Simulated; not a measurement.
C2H7BFNSi

```yaml
atoms:
  - { symbol: C, position_ang: [-2.2723, 0.3262, -0.3274] }
  - { symbol: C, position_ang: [-0.9987, 0.6212, -0.5684] }
  - { symbol: B, position_ang: [0.2200, -0.2557, -0.0715] }
  - { symbol: N, position_ang: [0.1130, -1.6458, -0.0301] }
  - { symbol: Si, position_ang: [1.9803, 0.6162, 0.4987] }
  - { symbol: F, position_ang: [1.6857, 1.9487, 1.3801] }
  - { symbol: H, position_ang: [-2.5642, -0.5679, 0.2146] }
  - { symbol: H, position_ang: [-3.0859, 0.9719, -0.6399] }
  - { symbol: H, position_ang: [-0.7983, 1.5586, -1.0824] }
  - { symbol: H, position_ang: [-0.6977, -2.1329, -0.3569] }
  - { symbol: H, position_ang: [0.8216, -2.2532, 0.3259] }
  - { symbol: H, position_ang: [2.7945, 1.0541, -0.6620] }
  - { symbol: H, position_ang: [2.8226, -0.2762, 1.3343] }
```

These are results of RHF/def2-SVP, not measurements.

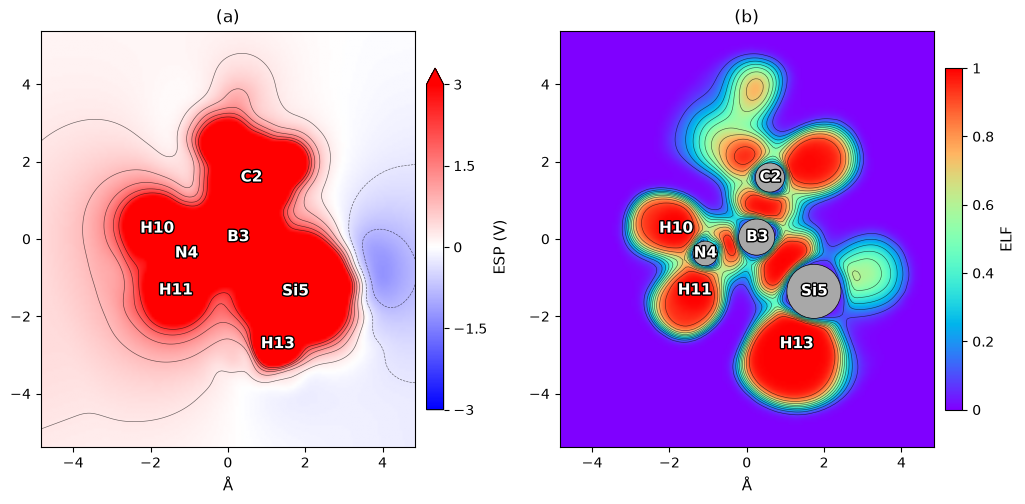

Figure 1. (a) electrostatic potential; (b) electron localisation function on the plane of atoms H10, N4 and H11. Grey discs cover the atomic cores in the ELF map.

> Describe what can be read from this map.

The plane passes through C, B, N, Si and H nuclei.
B–N (1.39 Å): the ELF peaks at about 0.95 between the atoms; a polar covalent bond.
C–B (1.58 Å): the ELF peaks at about 1 between the atoms; a covalent bond.
Si–B (2.05 Å): the ELF peaks at about 1 between the atoms: localised, covalent bonding.
N–H (1.00 Å): the ELF climbs to about 1 towards the hydrogen, as it does in any bond to H; an ordinary covalent bond to hydrogen.
In this plane, outside the dense part of the molecule, the potential is most negative (−1.3 V) near F6, which lies off the plane.

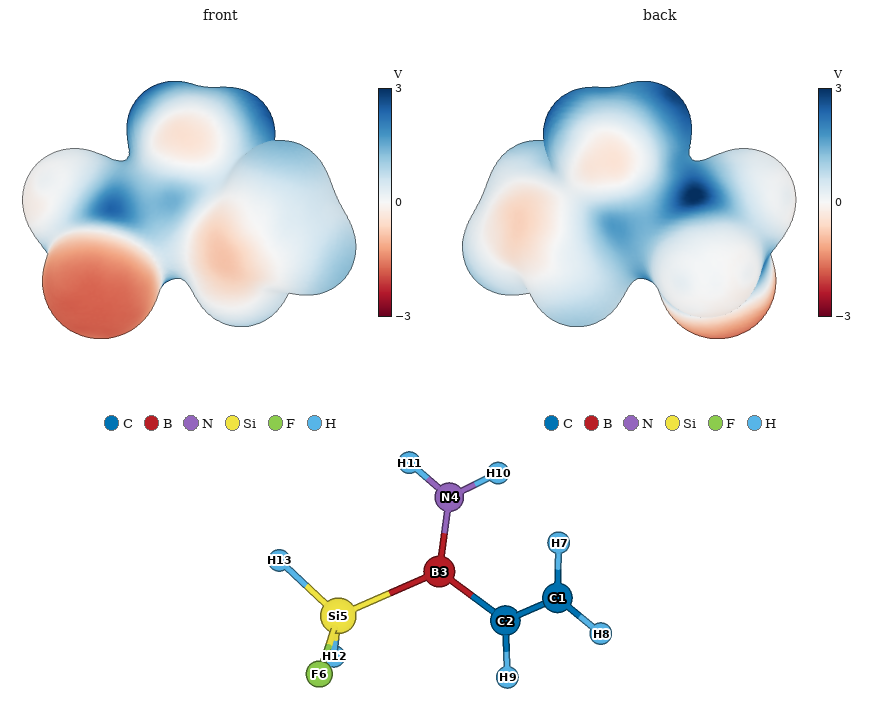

Figure 2. The molecular electrostatic potential painted on the density surface at 0.004 e/bohr³, seen from the front and from behind; red is negative and blue positive. The bare structure is drawn below in the same view.

> Where is the surface potential most negative and most positive?

The most negative region (about −1.8 V) lies over F6, the most positive (about +2.8 V) over Si5 and H11.

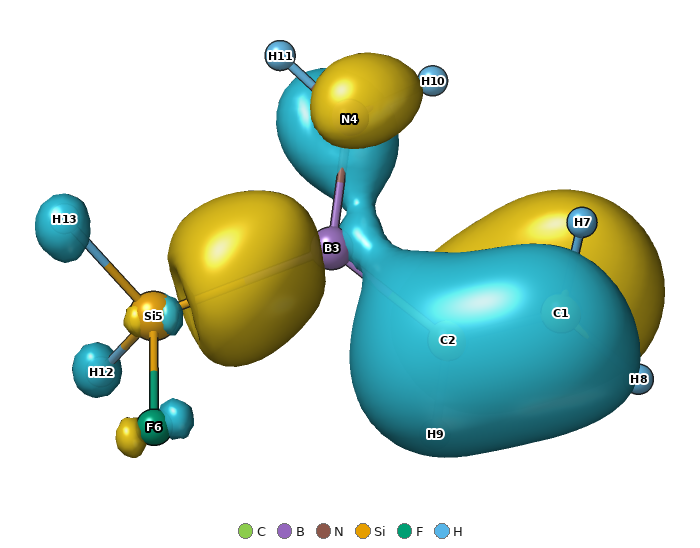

Figure 3. The HOMO at ±0.1 Å⁻³ᐟ² (yellow and cyan are the two phases), seen across its widest extent.

> Describe this orbital and give its energy.

It lies mainly on C1 (about 35 %), C2 (about 30 %), B3 (about 10 %), Si5 (about 5 %) and N4 (about 5 %); π-bonding across C1–C2. Its energy is −10.06 eV.

Time and hardware: the run behind this (13 atoms in its input) took 40 s of wall time on 2 threads of Arm Neoverse V1, with a peak memory of 0.28 GiB. Launch command: `dft run input.yaml --threads 2 --pin off --max-ram 3072MiB --backend cpu --events-out ev --progress --plain --runs-dir out`. The host was shared, so the time is rough. The program was a development build.
